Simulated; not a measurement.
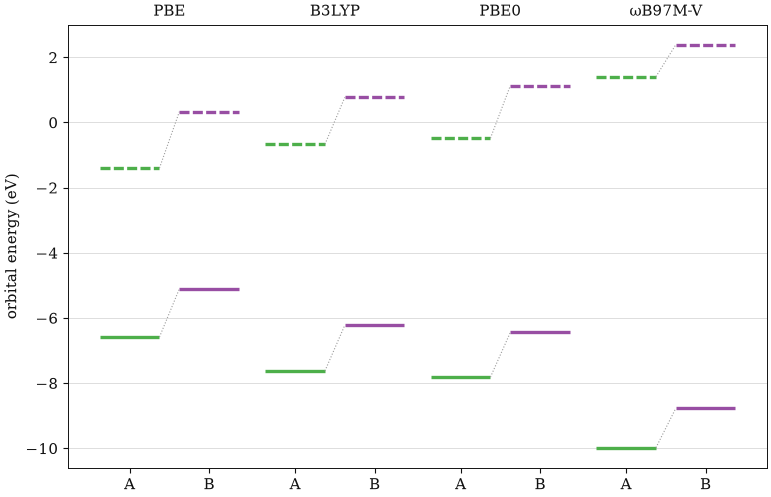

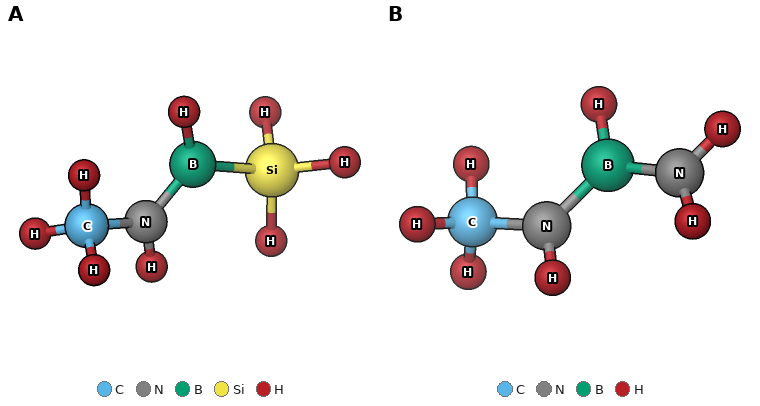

One change: A, CH₈BNSi (SMILES CNB[SiH3]), becomes B, CH₇BN₂ (SMILES CNBN). SiH₃ on B is replaced by NH₂. HOMO (solid) and LUMO (dashed) computed in def2-TZVPP at PBE0-D4/def2-TZVP geometries, both minima by their frequencies, gas phase. Empty levels above zero depend strongly on the basis.

> What does the change do to HOMO and LUMO?

PBE: the HOMO rises by 1.48 eV, the LUMO rises by 1.73 eV, and the separation goes from 5.19 to 5.44 eV. B3LYP: the HOMO rises by 1.40 eV, the LUMO rises by 1.44 eV, and the separation goes from 6.96 to 6.99 eV. PBE0: the HOMO rises by 1.37 eV, the LUMO rises by 1.61 eV, and the separation goes from 7.33 to 7.57 eV. ωB97M-V: the HOMO rises by 1.21 eV, the LUMO rises by 0.98 eV, and the separation goes from 11.39 to 11.16 eV.

> Do the functionals agree on the effect?

They agree on the direction for both levels; the HOMO shift lies between 1.21 and 1.48 eV and the LUMO shift between 0.98 and 1.73 eV, while the separations themselves differ by up to 6.2 eV between functionals.

Known limits of this run: one conformer of each flexible molecule.
